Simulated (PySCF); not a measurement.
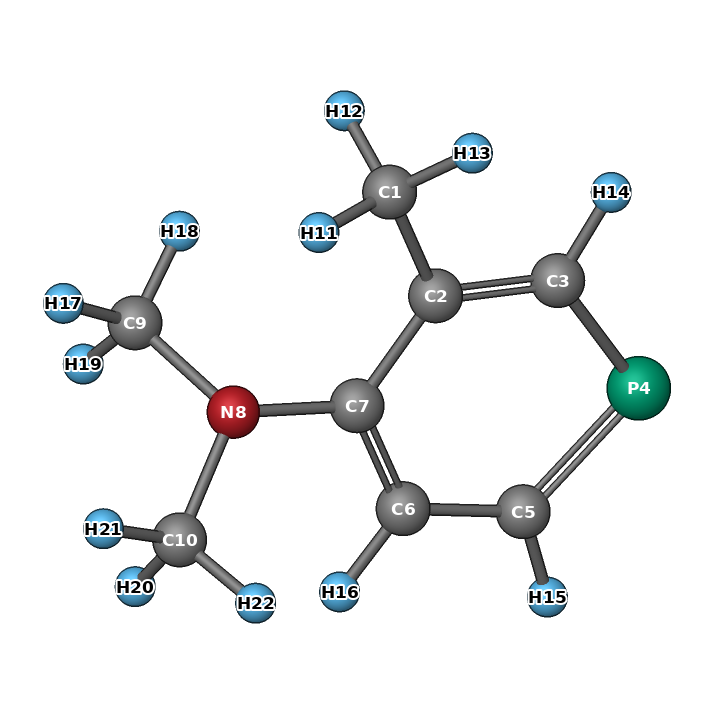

The questions are on Hirshfeld charges. The geometry was computed by an optimisation with GFN2-xTB. No frequency run is at hand to confirm it as a minimum. Level of theory: PBE0/pcSseg-1, gas phase (PySCF 2.14.0).

Which atom carries the highest charge (most positive or least negative)?

P4, C7, H13, H18, H21, H22 (0.05 e).

And the lowest?

C1 (−0.12 e).

List the Hirshfeld charges.

| atom | value (e) |
| --- | --- |
| C1 | −0.12 |
| C2 | 0.00 |
| C3 | −0.11 |
| P4 | 0.05 |
| C5 | −0.11 |
| C6 | −0.06 |
| C7 | 0.05 |
| N8 | −0.07 |
| C9 | −0.07 |
| C10 | −0.07 |
| H11 | 0.04 |
| H12 | 0.04 |
| H13 | 0.05 |
| H14 | 0.04 |
| H15 | 0.04 |
| H16 | 0.04 |
| H17 | 0.04 |
| H18 | 0.05 |
| H19 | 0.03 |
| H20 | 0.03 |
| H21 | 0.05 |
| H22 | 0.05 |

The geometry is semi-empirical. Around P such bond lengths and angles can be off by a tenth of an ångström or more and by several degrees, and values that hang on the shape move with them.

Timing: the PBE0/pcSseg-1 NMR shielding run behind this (22 atoms in its input) needed 2.1 min of wall time on one thread of Arm Neoverse N1, with a peak memory of 1.1 GiB. The host was shared with other jobs.
